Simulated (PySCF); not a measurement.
**Single-point calculation of B3N3H6 (charge +1)**

- system: B3N3H6, charge +1, multiplicity 2
- method: B2PLYP/6-31G*, UKS (PySCF 2.14.0)

The run did not end well. The geometry is that of the parent species in another charge or spin state. The geometry comes from this level: GFN2-xTB.

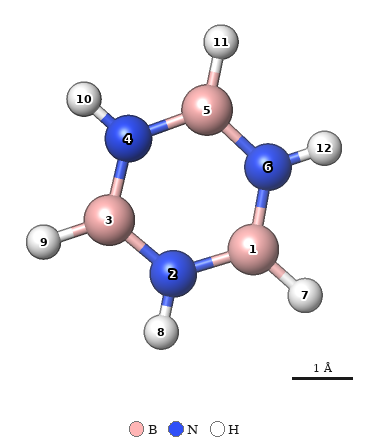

**Figure 1.** The structure (ball-and-stick view, seen on its broad side; atoms are numbered from 1 in the order of the input). Bond lengths as drawn: B–H 1.18 Å, B–N 1.42 Å and H–N 1.01 Å.

**Input file (calc.py)**
```python
from pyscf import gto, dft, mp

mol = gto.M(
    atom='''
B     -1.365063    -2.301479     0.477137
N      0.984302    -1.795750     1.658443
B      2.380488     0.449226     1.233972
N      1.323413     2.230973    -0.462681
B     -1.015293     1.852763    -1.710448
N     -2.307904    -0.434864    -1.194931
H     -2.480114    -4.182153     0.866213
H      1.694064    -3.094219     2.858003
H      4.326207     0.815662     2.239892
H      2.280389     3.844043    -0.797238
H     -1.844751     3.366075    -3.107995
H     -3.975738    -0.750278    -2.060387
''',
    verbose=3,
    max_memory=1860,
    charge=1,
    basis='6-31g*',
    spin=1,
    unit='bohr',
)

mf = dft.UKS(mol, xc='0.53*HF + 0.47*B88, 0.73*LYP')
mf.conv_tol = 1e-10
mf.grids.level = 5
mf.kernel()
if not mf.converged:
    mf = mf.newton().run(mf.mo_coeff, mf.mo_occ)

pt = mp.MP2(mf, frozen=6).run()
etot = mf.e_tot + 0.27 * pt.e_corr
print('PT2 part  %.8f' % (0.27 * pt.e_corr))
print('Final energy', etot)
```

Hardware: 1 thread of Arm Neoverse V1, 112 GiB of memory available, shared host.

Command:
```bash
OMP_NUM_THREADS=1 python calc.py
```

**The program's output**
```
WARN: HOMO -0.344719383384096 >= LUMO -0.344719383384096

SCF not converged.
SCF energy = -241.798649370921 after 50 cycles  <S^2> = 0.77942273  2S+1 = 2.0292094
```

**Outcome**

- outcome: stopped at the time limit
- basis functions: 96
- wall time: 8.2 min
- peak memory: 0.89 GiB

**What went wrong**

The run was cut off by its time limit, so the output is incomplete.
